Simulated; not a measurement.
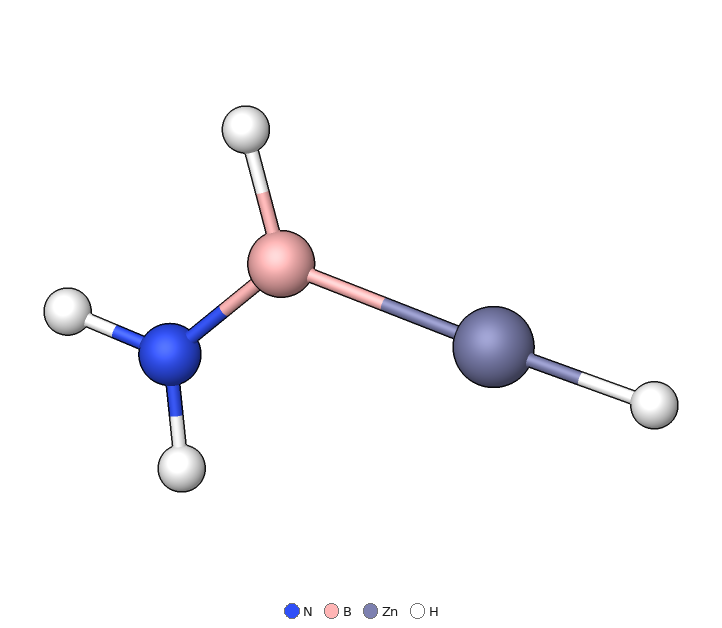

Computed geometry: PBE0-D4/def2-TZVP optimisation. No frequency run is at hand to confirm it as a minimum. Properties computed with RKS PBE-D4/def2-TZVPP.

Question: Estimate the dispersion correction.

Answer: −9.2 kJ/mol.

The PBE-D4/def2-TZVPP run behind this (7 atoms in its input) took 3.3 s of wall time on 2 threads of Arm Neoverse V1. The host was shared with other jobs. The program was a development build.
